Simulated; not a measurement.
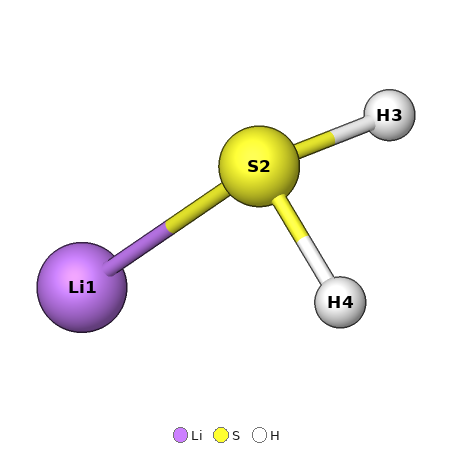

State: charge +1, singlet. Sticks follow a distance rule. Harmonic vibrations computed with RKS PBE0-D4/def2-TZVP at a stationary point of the same level.

> Is this a minimum or a saddle point?

A minimum: no imaginary frequency, and the lowest mode lies at 381 cm⁻¹.

> List the wavenumbers.

6 modes: 381, 414, 475, 1192, 2695, 2707 cm⁻¹.

Run time: the PBE0-D4/def2-TZVP vibrational analysis behind this (4 atoms in its input) took 4.5 s on 2 threads of Intel Xeon 6975P-C. The host was shared, so the time is rough. The program was a development build.
